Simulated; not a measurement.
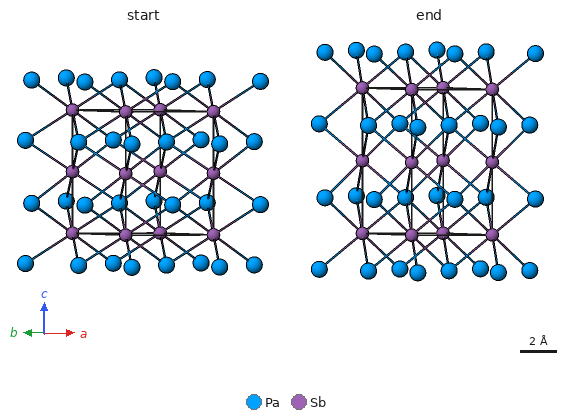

The structure of a crystal of PaSb (built on the antiNiAs type) (coarse preliminary run) before (left) and after (right) a relaxation, at one scale.

A ball-and-stick model of the cell of the calculation, seen from a free direction.

Theory: DFT PBE, scalar-relativistic, plane waves, PAW. Set-up: plane-wave cutoff 420 eV; k-point mesh 4 × 4 × 4; occupations gaussian; smearing width 0.05 eV; collinear spin; cell relaxed at fixed volume; force threshold 0.04 eV/Å; at most 40 steps.

Summarise the run.

Answer. The energy falls by 124 meV per atom in 7 accepted moves (8 points after the start). Largest force component: 0.0056 eV/Å at the start, 0.00088 eV/Å at the end. The pressure goes from −10.29 to −10.16 GPa. At 1 point the geometry stayed and the basis and grid were re-selected for the new cell (energy shift of 4.1 meV per atom at most each time). The largest moves relative to the cell, 0.009 Å, are those of Pa atoms. Sb stays in place. The drawn cell changes at constant volume: a 4.991 → 4.580 Å (−8.2 %), b 4.991 → 4.620 Å (−7.4 %), c 6.957 → 8.214 Å (+18.1 %), γ 120.0° → 120.3°. Near-neighbour distances that change, for instance: Pa–Sb 3.366 → 3.349 Å. Bond angles that change, for instance: Sb–Pa–Sb 62.2° → 75.6°, Sb–Pa–Sb 62.2° → 75.4°, Pa–Sb–Pa 95.7° → 86.2°. The space group (tolerance 0.01 Å) goes from P6_3/mmc (No. 194) to Cmcm (No. 63). The run may lie on a higher electronic state than the lowest, so the end point isn't shown to be the ground-state structure.

Timing: the PBE fixed-volume relaxation behind this (4 atoms in its input) took 3.3 min on 2 threads of Arm Neoverse V1, with a peak memory of 0.93 GiB. Launch command: `dft run input.yaml --threads 2 --pin off --max-ram 3072MiB --backend cpu --events-out ev --progress --plain --runs-dir out`. The host was shared, so the time is rough. The program was a development build.
